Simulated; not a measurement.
```tsv
atom	x (Å)	y (Å)	z (Å)
C	2.0718	0.9851	-2.0302
Cl	-0.7327	2.7310	-3.1968
Ga	0.0996	0.8971	-2.2813
Si	-1.6097	-0.7677	-1.8071
H	2.3085	1.8330	-1.3558
H	2.5514	1.1861	-3.0093
H	2.4816	0.0502	-1.6026
H	-1.0302	-2.0101	-1.1910
H	-2.6236	-0.1922	-0.8595
H	-2.3112	-1.1476	-3.0802
```

Geometry: BLYP-D3(BJ)/def2-SVP.

Theory: isolated molecule in a Gaussian basis; Kohn-Sham density functional theory, functional PBE0.

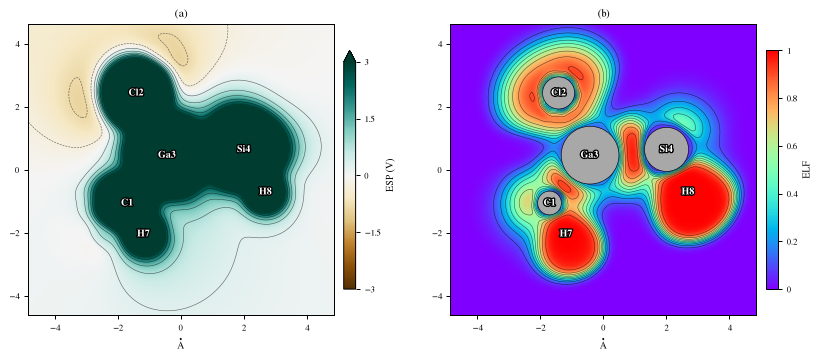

CH6ClGaSi (SMILES [CH3][Ga]([SiH3])[Cl]). (a) electrostatic potential; (b) electron localisation function on the plane of atoms C1, Ga3 and Si4. Grey discs cover the atomic cores in the ELF map.

Q: Describe what can be read from this map.

A: Atoms in the plane: C, Cl, Ga, Si and H. C–Ga (1.99 Å): the ELF peaks at about 0.90 in the valence shell of C, 0.6 Å from its nucleus, and is about 0.55 at the midpoint. Ga–Cl (2.21 Å): the ELF peaks at about 0.85 in the valence shell of Cl, 0.8 Å from its nucleus, and is about 0.60 at the midpoint. Ga–Si (2.43 Å): the ELF peaks at about 0.95 between the atoms: localised, covalent bonding. C–H (1.11 Å): the ELF climbs to about 1 towards the hydrogen, as it does in any bond to H: a covalent bond by its length. Si–H (1.50 Å): the ELF climbs to about 1 towards the hydrogen. The ELF also peaks beside Cl2, away from the bonds: lone-pair regions. Outside the dense part of the molecule the potential is most negative (−0.9 V) near Cl2.

The run behind this (10 atoms in its input) needed 11 s of wall time on 2 threads of Intel Xeon Platinum 8259CL (Skylake/Cascade Lake). Launch command: `dft run input.yaml --threads 2 --pin off --max-ram 4350MiB --events-out events.jsonl --progress --plain --runs-dir runs`. The host was shared with other jobs. The program was a development build.
